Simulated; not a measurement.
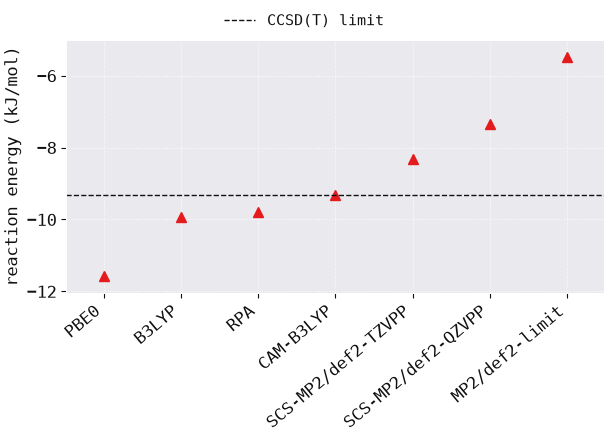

Electronic reaction energy of C₂H₄F₂O (FCOCF) + ZnNH₃O ([NH2][Zn][OH]) → CH₄FNOZn ([NH2][Zn][O]CF) + CH₃FO (OCF) (SMILES in brackets) at several levels (functionals in def2-TZVPP unless a basis is named), isolated molecules at PBE0-D4 triple-zeta geometries, minima by their frequencies, no zero-point or thermal terms. The line is frozen-core CCSD(T) at the basis limit (MP2 extrapolated from triple and quadruple zeta, plus CCSD(T) less MP2 in a smaller set). Choice of cores on heavy atoms: Zn/Cu 3s3p. RPA holds a correlation term that converges slowly with the basis, so part of the distance to the limit is basis error. The distance of SCS-MP2/def2-TZVPP and SCS-MP2/def2-QZVPP to the limit includes basis error.

Which level comes closest to the line (CCSD(T) limit), and which misses most?

Closest CAM-B3LYP (−9.3 kJ/mol), against −9.3 kJ/mol; farthest MP2/def2-limit (−5.5 kJ/mol).

What range do the values span, the line included?

From −11.6 kJ/mol (PBE0) to −5.5 kJ/mol (MP2/def2-limit).

Known limits of this run: no scalar relativity up to krypton; one conformer of each flexible molecule.
